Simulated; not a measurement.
# Single-point calculation, with input and output: Pt

- system: Pt (Fm-3m, 1 atom in the cell)
- method: DFT, r2SCAN, PAW with the program's default frozen-core files, scalar-relativistic, no spin polarisation

It belongs to a series of runs on one base structure; here: PAW files.

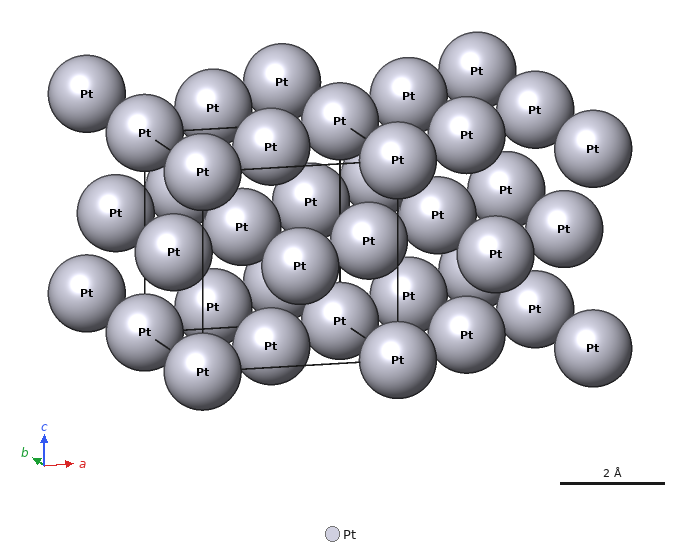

Fig. 1: The structure as given in the input (spheres-only view of the cell 4 times as large as that of the calculation, set on its symmetry axes, repeated 2 × 2 × 1, seen slightly off an axis).

The input:
```yaml
crystal:
  lattice:
    - [0.0, 1.9701307872, 1.9701307872]
    - [1.9701307872, 0.0, 1.9701307872]
    - [1.9701307872, 1.9701307872, 0.0]
  atoms:
    - { symbol: Pt, position: [0.0, 0.0, 0.0] }
kpoints:
  mp_grid: { grid: [22, 22, 22] }
scf:
  occupations: { method: fermi_dirac, width: 0.05 }
hamiltonian:
  xc: r2scan
  pseudopotentials: { kind: paw }
output:
  forces: true
  stress: true
  eigenvalues: true
```

Machine: 1 thread of Intel Xeon (Sapphire Rapids), 192 GiB of memory available, shared host.

Launch command:
```bash
dft run input.yaml --threads 1 --pin off --max-ram 3072MiB --backend cpu --events-out ev --progress --plain --runs-dir out
```

Log:
```
Engine: dft, x86_64-unknown-linux-gnu
Pseudopotentials: kind: paw
Pseudopotential: Pt, paw, valence charge 18, recommended cutoff 500 eV (meta_gga), Pt.paw
Functional definition: r2SCAN
  parameter k0 = 0.174
  parameter k1 = 0.065
  parameter a1 = 4.9479
  exchange = r2scan_x(k0 = k0, k1 = k1, a1 = a1)
  correlation = r2scan_c
Crystal: 1 atoms, lattice volume = 15.294 Å³
Basis set: ecut = 500 eV, 387 PW (Γ), exchange–correlation on 96×96×96 points (64 copies of the dense FFT grid, shifted against one another)
Bands: 13, of which v1, the nominal top of the filled ones, is band 9 counted from 1 (8 counted from 0)
Symmetry: 48 space group operations
Space group: Fm-3m (ITA 225), of the structure as read, at distance tolerance 2.5e-5 Å
k-points: 328 of 10648
Non-local potential: Pt, projectors of the file, l = 0: 3, l = 1: 2, l = 2: 2, l = 3: 1
PAW form: soft (Blöchl's): semilocal exchange-correlation on the pseudo side does not see the compensation charge
PAW frozen core: Pt, regenerated for the run's functional (the file was generated under x = pbe(κ = 0.804, μ = 0.2195149727645171), c = pbe(β = 0.06672455060314922))
PAW one-centre angular grid: Pt, 590 points (default); XC on 160 Gauss nodes
Initial density: superposition of atomic densities (neutral atoms: chi_scale 0, normalization atom), corrected by the library's trained network
Initial wavefunctions: pseudopotential atomic-orbital guess
Functional: x = r2scan, c = r2scan; τ floored in thin density (d = 2e-4 eV/Å³)
SCF iter   1: F=—  HF=-12536.791206 eV  |F-HF|=—  |Δ(HF+E_count)|=         —  Δρ=1.38e-2  dr2=2.21e-2  dr2_τ=1.12e-2  ethr=1.77e-3  ⟨swp⟩=5.5  Hψ=23293  notcnv=0
preconditioner: auto → none  [metal: Δε(μ)=0.003 eV  Ē_g=14.806 eV  σ=0.050 eV  W_gap=0.02  n_scr=8 (ndim 8)  ℏωp=30.0 eV  f_vac=0.000  D(μ)=1.83/eV (n_scr^D=26)  sad-step TF]
SCF iter   2: F=—  HF=-12536.795623 eV  |F-HF|=—  |Δ(HF+E_count)|=   4.42e-3  Δρ=6.64e-3  dr2=4.21e-3  dr2_τ=6.52e-4  ethr=1.23e-4  ⟨swp⟩=2.0  Hψ=8137  notcnv=0
SCF iter   3: F=—  HF=-12536.796033 eV  |F-HF|=—  |Δ(HF+E_count)|=   4.09e-4  Δρ=1.20e-3  dr2=1.32e-4  dr2_τ=8.39e-6  ethr=2.34e-5  ⟨swp⟩=2.0  Hψ=6838  notcnv=0
SCF iter   4: F=—  HF=-12536.796085 eV  |F-HF|=—  |Δ(HF+E_count)|=   5.24e-5  Δρ=2.16e-4  dr2=5.76e-6  dr2_τ=6.64e-7  ethr=7.31e-7  ⟨swp⟩=2.0  Hψ=5860  notcnv=0
SCF iter   5: F=—  HF=-12536.796092 eV  |F-HF|=—  |Δ(HF+E_count)|=   6.93e-6  Δρ=3.92e-5  dr2=1.17e-7  dr2_τ=1.51e-8  ethr=3.20e-8  ⟨swp⟩=2.8  Hψ=7285  notcnv=0
SCF iter   6: F=-12536.796092 eV  HF=-12536.796092 eV  |F-HF|=1.13e-8  |Δ(HF+E_count)|=   8.94e-8  Δρ=1.90e-5  dr2=2.78e-8  dr2_τ=2.43e-9  ethr=5.56e-10  ⟨swp⟩=4.5  Hψ=15063  notcnv=0
SCF 1 converged in 6 iterations: F = -12536.796092 eV  dr2 = 2.78e-8
  greatest PAW one-centre occupation: 1.000 electrons in one spin orbital (limit 2), on the Pt atom at site 0 (counted from 0), in its partial waves of l = 0
```

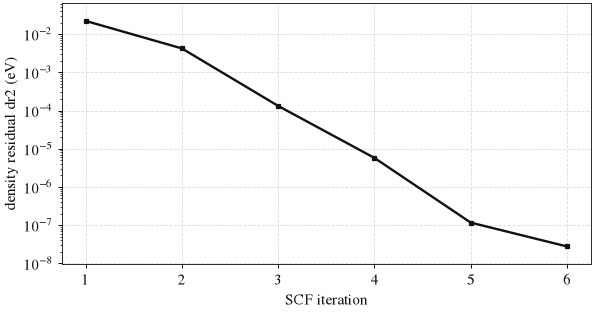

Fig. 2: Convergence of the self-consistent field: density residual dr2 against the SCF iteration. The residual falls at every step.

```
SCF converged after 6 iterations
Free energy (F): -12536.796092 eV
Harris-Foulkes:  -12536.796092 eV  (|F-HF|=1.13e-8)
Internal energy: -12536.781604 eV  (E = F + TS)
E sigma→0 (E₀):  -12536.788848 eV
Entropy (-TS):   -0.014488 eV (-14.488 meV/atom)
Fermi energy:    22.688353 eV
--- Per-component energies (eV) ---
  E_band       = -153.593291
  E_kinetic    = 637.902808
  E_local      = -1484.298331  (includes V_loc(G=0)·N_el)
  E_nonlocal   = 202.038505
  E_hartree    = 552.242701
  E_xc         = -250.197107
  E_vxc        = -337.645782  (∫ρ·V_xc dr)
  E_paw        = -9479.875153  (= ΣΔE_a)
  E_vpaw       = -297.649399  (= ΣTr[D̂ρ^β])
  E_aug_tail   = 0.000152  (compensation charges beyond the density's cutoff)
  E_vtau       = 21.567730  (kinetic-family band-sum trace: ∫τ·v_τ [+ j·A + Jᵃ·Aᵃ] dr)
  E_ewald      = -2714.363685
  E_core_change = -0.231494  (= ΣΔE_core)
  E_smearing   = -0.014488  (= −TS)
  E_closure    = -0.000000  (closes the sum)
  Σ components = -12536.796092   (vs F -12536.796092, Δ=0.00e0)
--- Forces (eV/Å), atoms counted from 1 ---
  atom   1  Pt    -0.00000000     0.00000000    -0.00000000
  max |Σ_I F_I| component: 7.81e-32 eV/Å
--- Stress (GPa, compression-positive) ---
        0.000402       0.000000       0.000000
        0.000000       0.000402       0.000000
        0.000000      -0.000000       0.000402
  P = ⅓ Tr σ = 0.0004 GPa (0.004 kbar)
--- Band table (eV; the first three rows and the last of 328) ---
  k-point 0: bands = ["-77.8015", "-31.1845", "-31.1845", "-31.1845", "12.3872", "18.8670", "18.8670", "18.8670", "20.9817", "20.9817", "38.0847", "43.1671", "43.1671"]
  k-point 1: bands = ["-77.8008", "-31.1945", "-31.1859", "-31.1859", "12.4735", "18.8290", "18.9015", "18.9015", "20.9627", "20.9627", "38.2158", "42.7109", "43.2950"]
  k-point 2: bands = ["-77.7987", "-31.2238", "-31.1901", "-31.1901", "12.7272", "18.7260", "18.9960", "18.9960", "20.9168", "20.9168", "38.5847", "41.6551", "43.6708"]
  k-point 327: bands = ["-77.7544", "-31.5264", "-31.4871", "-31.3708", "16.9530", "17.7421", "18.4919", "20.6967", "23.2156", "30.1807", "30.7418", "31.9180", "35.2782"]
```

Key numbers:

```json
{"quantity": "outcome", "value": "converged"}
{"quantity": "space group (tolerance 0.01 Å)", "value": "Fm-3m (225)"}
{"quantity": "electrons treated", "value": "18"}
{"quantity": "free energy", "value": "−12536.7961 eV"}
{"quantity": "Fermi energy", "value": "22.688 eV"}
{"quantity": "pressure", "value": "0.00 GPa"}
{"quantity": "largest force (length of the vector)", "value": "under 0.001 eV/Å"}
{"quantity": "wall time", "value": "5.5 s"}
{"quantity": "peak memory", "value": "0.48 GiB"}
```

Remarks:

Spin–orbit coupling is left out, which matters for Pt.
